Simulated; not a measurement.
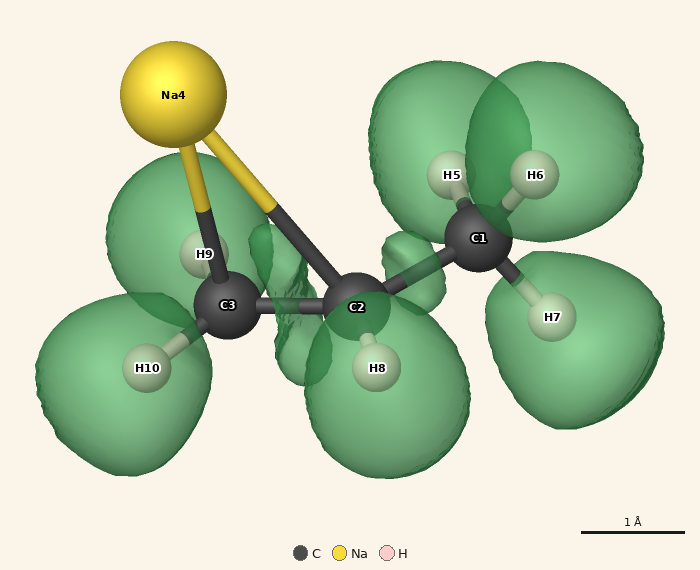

*C3H6Na (charge +1). Isosurface of the ELF at 0.85 (green), seen at an oblique angle. Core shells and regions of very low density are left out.*

Geometry: B3LYP-D3(BJ)/def2-SVP.

These are results of an electronic-structure code, isolated molecule in a Gaussian basis; Kohn-Sham density functional theory, functional PBE0, not measurements.

```yaml
atoms:
  - { symbol: C, position_ang: [-0.5444, 1.4354, 0.7040] }
  - { symbol: C, position_ang: [-1.4451, 0.2821, 1.0126] }
  - { symbol: C, position_ang: [-2.1372, -0.4427, 0.1083] }
  - { symbol: Na, position_ang: [-4.1821, 1.1055, 0.4819] }
  - { symbol: H, position_ang: [-0.5723, 1.7216, -0.3580] }
  - { symbol: H, position_ang: [-0.7751, 2.3144, 1.3291] }
  - { symbol: H, position_ang: [0.4946, 1.1592, 0.9549] }
  - { symbol: H, position_ang: [-1.4931, -0.0244, 2.0673] }
  - { symbol: H, position_ang: [-2.0509, -0.2404, -0.9675] }
  - { symbol: H, position_ang: [-2.6815, -1.3471, 0.4051] }
```

Question: What do the ELF domains correspond to?

Answer: At this value the surface marks out two regions between bonded C–C atoms (shared pairs) and six regions around hydrogen nuclei.

Values along some short contacts:
C–C (1.35 Å): the ELF peaks at about 0.95 between the atoms, as expected for a covalent bond. C–Na (2.59 Å): the ELF peaks at about 0.75 in the valence shell of C, 0.9 Å from its nucleus, and is about 0.30 at the midpoint.

The run behind this (10 atoms in its input) took 5.4 s of wall time on 2 threads of Arm Neoverse V1. Launch command: `dft run input.yaml --threads 2 --pin off --max-ram 4350MiB --events-out events.jsonl --progress --plain --runs-dir runs`. The host was shared, so the time is rough. The program was a development build.
